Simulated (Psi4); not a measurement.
# Single-point calculation of CH7NOSi (part 1 of 2)

- system: CH7NOSi, SMILES CO[SiH2]N
- method: B3LYP/def2-TZVP, UKS, dispersion D3(BJ) (Psi4 1.11)

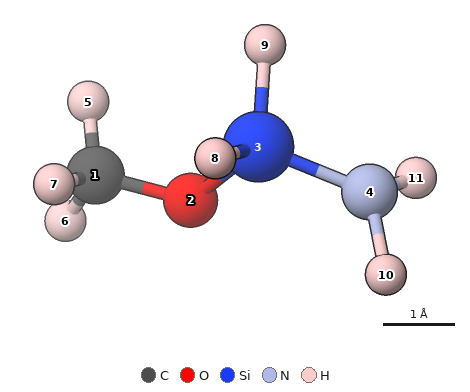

Figure 1. The structure (ball-and-stick view, seen at a tilt; atoms are numbered from 1 in the order of the input).

The input (input.inp):
```
memory 1600 mb

molecule mol {
  0 1
  C     -0.430836     1.908189     0.452073
  O     -0.386136     0.704989    -0.275227
  Si     0.758264    -0.446411     0.006173
  N      0.569164    -1.810611    -0.991827
  H      0.482864     2.499189     0.314173
  H     -1.277036     2.497489     0.094273
  H     -0.566236     1.728089     1.525673
  H      0.646364    -0.883611     1.424173
  H      2.099064     0.141289    -0.260227
  H     -0.403400    -2.661100    -0.783300
  H      0.818064    -1.771711    -1.966527
  symmetry c1
}

set globals {
  basis     def2-TZVP
  reference uks
  guess_mix true
}

set reference uhf
set stability_analysis follow
set max_attempts 5
energy("scf")
set reference uks
set stability_analysis none
set guess read
set guess_mix false

energy("b3lyp-d3(bj)")
print_variables()
```

Machine: 1 thread of Intel Xeon @ 2.90GHz (Ice Lake), 64 GiB of memory available, shared host.

Command:
```bash
psi4 -n 1 input.inp input.out
```

What the program printed:
```
Psi4 1.11 release

   => Loading Basis Set <=

    Name: DEF2-TZVP
    Role: ORBITAL
    Keyword: BASIS

         ---------------------------------------------------------
                                   SCF
                              UHF Reference
                        1 Threads,   1525 MiB Core
         ---------------------------------------------------------

  ==> Geometry <==

    Molecular point group: c1
    Full point group: C1

    Geometry (in Angstrom), charge = 0, multiplicity = 1:

       Center              X                  Y                   Z               Mass
    ------------   -----------------  -----------------  -----------------  -----------------
         C           -0.685951449254     1.935542878333     0.612301071072    12.000000000000
         O           -0.641251449254     0.732342878333    -0.114998928928    15.994914619570
         SI           0.503148550746    -0.419057121667     0.166401071072    27.976926534650
         N            0.314048550746    -1.783257121667    -0.831598928928    14.003074004430
         H            0.227748550746     2.526542878333     0.474401071072     1.007825032230
         H           -1.532151449254     2.524842878333     0.254501071072     1.007825032230
         H           -0.821351449254     1.755442878333     1.685901071072     1.007825032230
         H            0.391248550746    -0.856257121667     1.584401071072     1.007825032230
         H            1.843948550746     0.168642878333    -0.099998928928     1.007825032230
         H           -0.658515449254    -2.633746121667    -0.623071928928     1.007825032230
         H            0.562948550746    -1.744357121667    -1.806298928928     1.007825032230

  Running in c1 symmetry.

  Rotational constants: A =      0.65120  B =      0.10341  C =      0.09581 [cm^-1]
  Rotational constants: A =  19522.41592  B =   3100.03735  C =   2872.16796 [MHz]
  Nuclear repulsion =  179.608870144522996

  Charge       = 0
  Multiplicity = 1
  Electrons    = 42
  Nalpha       = 21
  Nbeta        = 21

  ==> Algorithm <==

  SCF Algorithm Type is DF.
  DIIS enabled.
  MOM disabled.
  Fractional occupation disabled.
  Guess Type is SAD.
  Energy threshold   = 1.00e-06
  Density threshold  = 1.00e-06
  Integral threshold = 1.00e-12

  ==> Primary Basis <==

  Basis Set: DEF2-TZVP
    Blend: DEF2-TZVP
    Number of shells: 74
    Number of basis functions: 172
    Number of Cartesian functions: 192
    Spherical Harmonics?: true
    Max angular momentum: 3

   => Loading Basis Set <=

    Name: (DEF2-TZVP AUX)
    Role: JKFIT
    Keyword: DF_BASIS_SCF

  ==> Integral Setup <==

  DFHelper Memory: AOs need 0.110 GiB; user supplied 1.118 GiB.
  SCF_SUBTYPE=INCORE selected. In-core MEM_DF algorithm will be used.
  Using in-core AOs.

  ==> MemDFJK: Density-Fitted J/K Matrices <==

    J tasked:                   Yes
    K tasked:                   Yes
    wK tasked:                   No
    Memory [MiB]:              1144
    Algorithm:                 Core
    Schwarz Cutoff:           1E-12
    Mask sparsity (%):       4.1779
    Fitting Condition:        1E-10

   => Auxiliary Basis Set <=

  Basis Set: (DEF2-TZVP AUX)
    Blend: DEF2-UNIVERSAL-JKFIT
    Number of shells: 155
    Number of basis functions: 483
    Number of Cartesian functions: 570
    Spherical Harmonics?: true
    Max angular momentum: 4

  Minimum eigenvalue in the overlap matrix is 1.1386692586E-03.
  Reciprocal condition number of the overlap matrix is 1.5823149310E-04.
    Using symmetric orthogonalization.

  ==> Pre-Iterations <==

  SCF Guess: Superposition of Atomic Densities via on-the-fly atomic UHF (no occupation information).

   -------------------------
    Irrep   Nso     Nmo
   -------------------------
     A        172     172
   -------------------------
    Total     172     172
   -------------------------

  ==> Iterations <==

                           Total Energy        Delta E     RMS |[F,P]|

   @DF-UHF iter SAD:  -459.26521044896481   -4.59265e+02   0.00000e+00
  Mixing beta HOMO/LUMO orbitals (21,22)
   @DF-UHF iter   1:  -460.10949383147039   -8.44283e-01   3.48308e-03 DIIS/ADIIS
   @DF-UHF iter   2:  -459.84483962042458    2.64654e-01   4.02904e-03 DIIS/ADIIS
   @DF-UHF iter   3:  -460.08625267749522   -2.41413e-01   3.74861e-03 DIIS/ADIIS
   @DF-UHF iter   4:  -460.25735683039369   -1.71104e-01   6.15564e-04 DIIS/ADIIS
   @DF-UHF iter   5:  -460.27714622756798   -1.97894e-02   2.74448e-04 DIIS/ADIIS
   @DF-UHF iter   6:  -460.28361817533056   -6.47195e-03   1.79339e-04 DIIS/ADIIS
   @DF-UHF iter   7:  -460.28645610939793   -2.83793e-03   1.17083e-04 DIIS/ADIIS
   @DF-UHF iter   8:  -460.28765349176166   -1.19738e-03   5.39458e-05 DIIS
   @DF-UHF iter   9:  -460.28785007499505   -1.96583e-04   2.25249e-05 DIIS
   @DF-UHF iter  10:  -460.28788584381459   -3.57688e-05   1.26275e-05 DIIS
   @DF-UHF iter  11:  -460.28790164184659   -1.57980e-05   8.41256e-06 DIIS
   @DF-UHF iter  12:  -460.28791074887397   -9.10703e-06   5.56487e-06 DIIS
   @DF-UHF iter  13:  -460.28791539992562   -4.65105e-06   2.54234e-06 DIIS
   @DF-UHF iter  14:  -460.28791630983534   -9.09910e-07   9.35105e-07 DIIS
  Energy and wave function converged.

    Wavefunction stable under totally symmetric rotations.
    Lowest totally symmetric eigenvalue: 0.113680
    Lowest UHF->UHF stability eigenvalues:
       A 0.113680

    Stability analysis over.

  ==> Post-Iterations <==

   @Spin Contamination Metric:   9.514340960E-08
   @S^2 Expected:                0.000000000E+00
   @S^2 Observed:                9.514340960E-08
   @S   Expected:                0.000000000E+00
   @S   Observed:                0.000000000E+00

    Orbital Energies [Eh]
    ---------------------

    Alpha Occupied:

       1A    -68.783348     2A    -20.539804     3A    -15.557977
       4A    -11.274167     5A     -6.127783     6A     -4.235173
       7A     -4.234891     8A     -4.234774     9A     -1.345310
      10A     -1.102491    11A     -0.923843    12A     -0.720540
      13A     -0.638579    14A     -0.628866    15A     -0.612565
      16A     -0.588872    17A     -0.524394    18A     -0.485087
      19A     -0.465940    20A     -0.429441    21A     -0.415837

    Alpha Virtual:

      22A      0.106598    23A      0.145881    24A      0.170723
      25A      0.185574    26A      0.201213    27A      0.220628
      28A      0.225833    29A      0.232658    30A      0.234562
      31A      0.262365    32A      0.306460    33A      0.337318
      34A      0.348747    35A      0.360478    36A      0.395694
      37A      0.411704    38A      0.424543    39A      0.455971
      40A      0.489412    41A      0.491299    42A      0.551178
      43A      0.557277    44A      0.569842    45A      0.587402
      46A      0.612247    47A      0.630981    48A      0.641085
      49A      0.645840    50A      0.676856    51A      0.685384
      52A      0.716186    53A      0.773899    54A      0.786240
      55A      0.798096    56A      0.806460    57A      0.837839
      58A      0.893666    59A      0.939092    60A      1.013792
      61A      1.099704    62A      1.110698    63A      1.115285
      64A      1.138425    65A      1.225517    66A      1.242980
      67A      1.254660    68A      1.271409    69A      1.309262
      70A      1.326169    71A      1.334106    72A      1.368072
      73A      1.389089    74A      1.438274    75A      1.480561
      76A      1.500726    77A      1.561532    78A      1.629721
      79A      1.647167    80A      1.698091    81A      1.710341
      82A      1.762425    83A      1.788087    84A      1.799139
      85A      1.807944    86A      1.819301    87A      1.867766
      88A      1.879350    89A      1.910357    90A      1.939588
      91A      2.018435    92A      2.052579    93A      2.097511
      94A      2.155821    95A      2.170335    96A      2.194089
      97A      2.232931    98A      2.255509    99A      2.287737
     100A      2.326763   101A      2.333179   102A      2.377990
     103A      2.394470   104A      2.450058   105A      2.503800
     106A      2.532046   107A      2.578166   108A      2.598757
     109A      2.620032   110A      2.649286   111A      2.702927
     112A      2.723881   113A      2.747151   114A      2.790860
     115A      2.827390   116A      2.846561   117A      2.880465
     118A      2.882297   119A      2.970469   120A      3.018044
     121A      3.116764   122A      3.151503   123A      3.179230
     124A      3.301246   125A      3.351015   126A      3.438058
     127A      3.447276   128A      3.492841   129A      3.570882
     130A      3.591458   131A      3.642050   132A      3.765921
     133A      3.781836   134A      3.887984   135A      3.915324
     136A      3.925350   137A      3.966102   138A      4.456365
     139A      4.518107   140A      4.544721   141A      4.575420
     142A      4.625770   143A      4.708420   144A      4.715697
     145A      4.741403   146A      4.881988   147A      4.920024
     148A      5.124231   149A      5.236933   150A      5.318815
     151A      5.483629   152A      5.544626   153A      5.668532
     154A      5.681634   155A      5.815089   156A      5.861725
     157A      5.954711   158A      6.244633   159A      6.336160
     160A      6.479388   161A      6.808818   162A      7.040367
     163A      7.096855   164A      7.105920   165A      7.309618
     166A      7.345247   167A      7.638827   168A      7.654354
     169A     12.101610   170A     23.441522   171A     33.065343
     172A     45.384820

    Beta Occupied:

       1A    -68.783348     2A    -20.539803     3A    -15.557986
       4A    -11.274168     5A     -6.127782     6A     -4.235173
       7A     -4.234891     8A     -4.234773     9A     -1.345307
      10A     -1.102519    11A     -0.923843    12A     -0.720541
      13A     -0.638582    14A     -0.628867    15A     -0.612564
      16A     -0.588885    17A     -0.524401    18A     -0.485086
      19A     -0.465940    20A     -0.429439    21A     -0.415841

    Beta Virtual:

      22A      0.106595    23A      0.145880    24A      0.170720
      25A      0.185579    26A      0.201211    27A      0.220629
      28A      0.225835    29A      0.232658    30A      0.234563
      31A      0.262364    32A      0.306461    33A      0.337319
      34A      0.348747    35A      0.360482    36A      0.395688
      37A      0.411712    38A      0.424547    39A      0.455974
      40A      0.489415    41A      0.491300    42A      0.551177
      43A      0.557274    44A      0.569838    45A      0.587402
      46A      0.612249    47A      0.630981    48A      0.641079
      49A      0.645839    50A      0.676860    51A      0.685381
      52A      0.716176    53A      0.773899    54A      0.786239
      55A      0.798097    56A      0.806460    57A      0.837842
      58A      0.893665    59A      0.939092    60A      1.013791
      61A      1.099700    62A      1.110697    63A      1.115285
      64A      1.138425    65A      1.225515    66A      1.242980
      67A      1.254660    68A      1.271411    69A      1.309263
      70A      1.326168    71A      1.334106    72A      1.368066
      73A      1.389088    74A      1.438274    75A      1.480557
      76A      1.500726    77A      1.561533    78A      1.629723
      79A      1.647167    80A      1.698091    81A      1.710342
      82A      1.762426    83A      1.788088    84A      1.799139
      85A      1.807945    86A      1.819302    87A      1.867771
      88A      1.879352    89A      1.910357    90A      1.939592
      91A      2.018439    92A      2.052583    93A      2.097510
      94A      2.155821    95A      2.170335    96A      2.194087
      97A      2.232930    98A      2.255509    99A      2.287737
     100A      2.326763   101A      2.333180   102A      2.377989
     103A      2.394470   104A      2.450058   105A      2.503798
     106A      2.532049   107A      2.578167   108A      2.598759
     109A      2.620031   110A      2.649287   111A      2.702929
     112A      2.723880   113A      2.747146   114A      2.790861
     115A      2.827401   116A      2.846563   117A      2.880464
     118A      2.882290   119A      2.970468   120A      3.018043
     121A      3.116764   122A      3.151503   123A      3.179229
     124A      3.301247   125A      3.351015   126A      3.438055
     127A      3.447271   128A      3.492840   129A      3.570881
     130A      3.591458   131A      3.642050   132A      3.765921
     133A      3.781836   134A      3.887984   135A      3.915324
     136A      3.925351   137A      3.966102   138A      4.456353
     139A      4.518101   140A      4.544720   141A      4.575417
     142A      4.625767   143A      4.708413   144A      4.715696
     145A      4.741393   146A      4.881978   147A      4.920017
     148A      5.124212   149A      5.236925   150A      5.318802
     151A      5.483616   152A      5.544618   153A      5.668532
     154A      5.681635   155A      5.815090   156A      5.861725
     157A      5.954706   158A      6.244634   159A      6.336160
     160A      6.479389   161A      6.808819   162A      7.040368
     163A      7.096857   164A      7.105922   165A      7.309620
     166A      7.345247   167A      7.638827   168A      7.654355
     169A     12.101611   170A     23.441522   171A     33.065338
     172A     45.384821

    Final Occupation by Irrep:
              A
    DOCC [    21 ]
    SOCC [     0 ]
    NA   [    21 ]
    NB   [    21 ]

  @DF-UHF Final Energy:  -460.28791630983534

   => Energetics <=

    Nuclear Repulsion Energy =            179.6088701445229958
    One-Electron Energy =                -992.0544506492342407
    Two-Electron Energy =                 352.1576641948758493
    Total Energy =                       -460.2879163098353388

  UHF NO Occupations:
  HONO-2 :   19  A 2.0000000
  HONO-1 :   20  A 2.0000000
  HONO-0 :   21  A 2.0000000
  LUNO+0 :   22  A 0.0000000
  LUNO+1 :   23  A 0.0000000
  LUNO+2 :   24  A 0.0000000
  LUNO+3 :   25  A 0.0000000

Computation Completed

Properties will be evaluated at   0.000000,   0.000000,   0.000000 [a0]

Properties computed using the SCF density matrix

 Multipole Moments:

 ------------------------------------------------------------------------------------
     Multipole            Electronic (a.u.)      Nuclear  (a.u.)        Total (a.u.)
 ------------------------------------------------------------------------------------

 L = 1.  Multiply by 2.5417464519 to convert [e a0] to [Debye]
 Dipole X            :         -0.2010331            0.0199841           -0.1810490
 Dipole Y            :         -1.5915023            1.6318010            0.0402987
 Dipole Z            :         -1.4426978            1.3834156           -0.0592823
 Magnitude           :                                                    0.1947232

 ------------------------------------------------------------------------------------

	total time  =          7 seconds =       0.12 minutes

   => Loading Basis Set <=

    Name: DEF2-TZVP
    Role: ORBITAL
    Keyword: BASIS

   => B3LYP-D3(BJ): Empirical Dispersion <=

        s6 =       1.000000
        s8 =       1.988900
        a1 =       0.398100
        a2 =       4.421100

         ---------------------------------------------------------
                                   SCF
                              UKS Reference
                        1 Threads,   1525 MiB Core
         ---------------------------------------------------------

  ==> Geometry <==

    Molecular point group: c1
    Full point group: C1

    Geometry (in Angstrom), charge = 0, multiplicity = 1:
```

Run time: the Psi4 run behind this (11 atoms in its input) took 26 s (wall time) on one thread of Intel Xeon Platinum 8375C (Ice Lake). The machine was shared with other jobs.
